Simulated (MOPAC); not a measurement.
**PM6-DH2 (COSMO hexane) run of C4H3B (SMILES C#CBC#C)**

What is the energy change on altering one bond length of C4H3B at PM6-DH2 (COSMO hexane)? 

The results are computed with MOPAC 23.2.5.

8 further runs of the same task are left out: 5 that didn't finish, 3 set aside as unsound or not needed.

## (1) The structure to begin with

The species is C4H3B (8 atoms), meant as a singlet with charge 0. As SMILES, `C#CBC#C`. The shape is that of a GFN2-xTB optimisation.

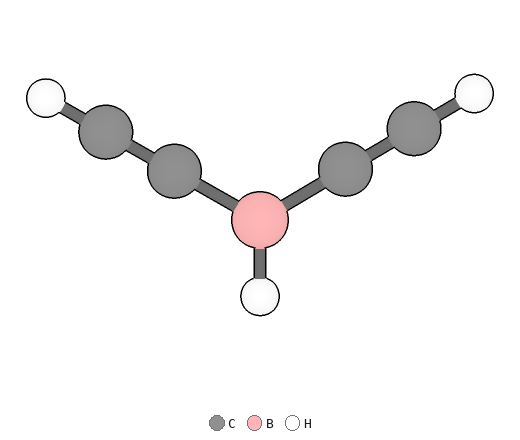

Viewed from a chosen angle; carbon grey, boron pink, hydrogen white.

## (2) The charge distribution at PM6-DH2 (COSMO hexane)

mol.mop reads:

```
PM6-DH2 1SCF PI EPS=1.88 DISP AUX(PRECISION=6) THREADS=1
C4H3B charge 0
C#CBC#C
C      0.041030 +1     1.945390 +1     1.388390 +1
C      0.393200 +1     0.985860 +1     0.748600 +1
B      0.837240 +1    -0.212670 +1    -0.044780 +1
C     -0.199060 +1    -1.034970 +1    -0.761400 +1
C     -1.028900 +1    -1.694440 +1    -1.336390 +1
H     -0.263480 +1     2.783230 +1     1.947260 +1
H      1.971960 +1    -0.502160 +1    -0.102500 +1
H     -1.751990 +1    -2.270240 +1    -1.839170 +1
```

On the command line:

```bash
mopac mol.mop
```

mol.out:

```text
MOPAC v23.2.5
PM6-DH2 CALCULATION RESULTS
[...]
           Empirical Formula: C4 H3 B  =     8 atoms
      MOLECULAR POINT GROUP   :   C2v
[...]
     SCF FIELD WAS ACHIEVED
[...]
     *    WARNING - An energy term is incorrect or missing!
     *    FINAL HEAT OF FORMATION     =    114.87947 KCAL/MOL
     *    SUM OF CONTRIBUTIONS TO HoF =     90.87947 KCAL/MOL
     *                     DIFFERENCE =     24.00000 KCAL/MOL
          VAN DER WAALS AREA      =        120.12 SQUARE ANGSTROMS
          TOTAL ENERGY            =       -582.42667 EV
          ELECTRONIC ENERGY       =      -1303.91165 EV
          CORE-CORE REPULSION     =        721.48498 EV
          DIELECTRIC ENERGY       =         -0.02571 EV
          COSMO AREA              =        120.12 SQUARE ANGSTROMS
          COSMO VOLUME            =        101.97 CUBIC ANGSTROMS
          IONIZATION POTENTIAL    =         10.759408 EV
[...]
          NO. OF FILLED LEVELS    =         11
[...]
                             CARTESIAN COORDINATES
   1    C        0.041030000     1.945390000     1.388390000
   2    C        0.393200000     0.985860000     0.748600000
   3    B        0.837240000    -0.212670000    -0.044780000
   4    C       -0.199060000    -1.034970000    -0.761400000
   5    C       -1.028900000    -1.694440000    -1.336390000
   6    H       -0.263480000     2.783230000     1.947260000
   7    H        1.971960000    -0.502160000    -0.102500000
   8    H       -1.751990000    -2.270240000    -1.839170000
           Empirical Formula: C4 H3 B  =     8 atoms
      MOLECULAR POINT GROUP   :   C2v
[...]
              NET ATOMIC CHARGES AND DIPOLE CONTRIBUTIONS
  ATOM NO.   TYPE          CHARGE      No. of ELECS.   s-Pop       p-Pop
    1          C          -0.187063        4.1871     1.16768     3.01939
    2          C          -0.186517        4.1865     1.18312     3.00339
    3          B           0.288519        2.7115     1.02648     1.68500
    4          C          -0.186450        4.1865     1.18320     3.00325
    5          C          -0.187245        4.1872     1.16769     3.01955
    6          H           0.196113        0.8039     0.80389
    7          H           0.066529        0.9335     0.93347
    8          H           0.196113        0.8039     0.80389
 DIPOLE           X         Y         Z       TOTAL
 POINT-CHG.     0.606    -0.152    -0.027     0.626
 HYBRID        -0.756     0.192     0.039     0.781
 SUM           -0.150     0.040     0.011     0.155
[...]
 * JOB ENDED NORMALLY *
[...]
```

Run time: 0.04 s. Hardware: 1 thread of Arm Neoverse N1, shared host.

Atomic charges (e):

| atom | program's own |
| --- | --- |
| C1 | -0.187 |
| C2 | -0.187 |
| B3 | +0.289 |
| C4 | -0.186 |
| C5 | -0.187 |
| H6 | +0.196 |
| H7 | +0.067 |
| H8 | +0.196 |

## (3) The distorted shape

calc.mop reads:

```
EPS=1.88 1SCF DISP PI PM6-DH2 AUX(PRECISION=9) THREADS=1
C4H3B
C#CBC#C
C      0.076322 +1     1.849232 +1     1.324275 +1
C      0.393200 +1     0.985860 +1     0.748600 +1
B      0.837240 +1    -0.212670 +1    -0.044780 +1
C     -0.199060 +1    -1.034970 +1    -0.761400 +1
C     -1.028900 +1    -1.694440 +1    -1.336390 +1
H     -0.228188 +1     2.687072 +1     1.883145 +1
H      1.971960 +1    -0.502160 +1    -0.102500 +1
H     -1.751990 +1    -2.270240 +1    -1.839170 +1
```

On the command line:

```bash
mopac calc.mop
```

calc.out:

```text
MOPAC v23.2.5
PM6-DH2 CALCULATION RESULTS
[...]
           Empirical Formula: C4 H3 B  =     8 atoms
      MOLECULAR POINT GROUP   :   C2v
[...]
     SCF FIELD WAS ACHIEVED
[...]
     *    WARNING - An energy term is incorrect or missing!
     *    FINAL HEAT OF FORMATION     =    140.96704 KCAL/MOL
     *    SUM OF CONTRIBUTIONS TO HoF =    116.96704 KCAL/MOL
     *                     DIFFERENCE =     24.00000 KCAL/MOL
          VAN DER WAALS AREA      =        118.95 SQUARE ANGSTROMS
          TOTAL ENERGY            =       -581.29561 EV
          ELECTRONIC ENERGY       =      -1321.51251 EV
          CORE-CORE REPULSION     =        740.21690 EV
          DIELECTRIC ENERGY       =         -0.02533 EV
          COSMO AREA              =        118.95 SQUARE ANGSTROMS
          COSMO VOLUME            =        100.72 CUBIC ANGSTROMS
          IONIZATION POTENTIAL    =         10.851940 EV
[...]
          NO. OF FILLED LEVELS    =         11
[...]
                             CARTESIAN COORDINATES
   1    C        0.076322000     1.849232000     1.324275000
   2    C        0.393200000     0.985860000     0.748600000
   3    B        0.837240000    -0.212670000    -0.044780000
   4    C       -0.199060000    -1.034970000    -0.761400000
   5    C       -1.028900000    -1.694440000    -1.336390000
   6    H       -0.228188000     2.687072000     1.883145000
   7    H        1.971960000    -0.502160000    -0.102500000
   8    H       -1.751990000    -2.270240000    -1.839170000
           Empirical Formula: C4 H3 B  =     8 atoms
      MOLECULAR POINT GROUP   :   C2v
[...]
              NET ATOMIC CHARGES AND DIPOLE CONTRIBUTIONS
  ATOM NO.   TYPE          CHARGE      No. of ELECS.   s-Pop       p-Pop
    1          C          -0.186825        4.1868     1.13456     3.05227
    2          C          -0.197563        4.1976     1.14998     3.04759
    3          B           0.303642        2.6964     1.02645     1.66991
    4          C          -0.188882        4.1889     1.18413     3.00475
    5          C          -0.186190        4.1862     1.16781     3.01838
    6          H           0.196099        0.8039     0.80390
    7          H           0.063744        0.9363     0.93626
    8          H           0.195975        0.8040     0.80403
 DIPOLE           X         Y         Z       TOTAL
 POINT-CHG.     0.620    -0.211    -0.067     0.658
 HYBRID        -0.756     0.177     0.028     0.777
 SUM           -0.136    -0.033    -0.039     0.146
[...]
 * JOB ENDED NORMALLY *
[...]
```

Wall time 0.04 s (1 thread of Arm Neoverse N1, shared host).

Atomic charges (e):

| atom | program's own |
| --- | --- |
| C1 | -0.187 |
| C2 | -0.198 |
| B3 | +0.304 |
| C4 | -0.189 |
| C5 | -0.186 |
| H6 | +0.196 |
| H7 | +0.064 |
| H8 | +0.196 |

## (4) What came out

At PM6-DH2 (COSMO hexane):

```
                                                         quantity           value
                                        first shape: total energy    -21.40379 Eh
                                       first shape: dipole moment          0.16 D
                                         first shape: HOMO energy       -10.76 eV
                                         first shape: LUMO energy        -0.81 eV
                                       first shape: HOMO–LUMO gap         9.95 eV
                                   first shape: dispersion energy    -2.01 kJ/mol
                                   first shape: heat of formation  114.9 kcal/mol
                                    distorted shape: total energy    -21.36222 Eh
                                   distorted shape: dipole moment          0.15 D
                                     distorted shape: HOMO energy       -10.85 eV
                                     distorted shape: LUMO energy        -0.72 eV
                                   distorted shape: HOMO–LUMO gap        10.13 eV
                               distorted shape: dispersion energy    -1.99 kJ/mol
                               distorted shape: heat of formation  141.0 kcal/mol
energy change with the C1–C2 bond shortened from 1.206 to 1.085 Å        1.131 eV
```

In words: With the C1–C2 bond shortened from 1.206 to 1.085 Å the energy rises by 1.13 eV (26 kcal/mol). The first shape isn't relaxed at this level, so the change isn't measured from a minimum.
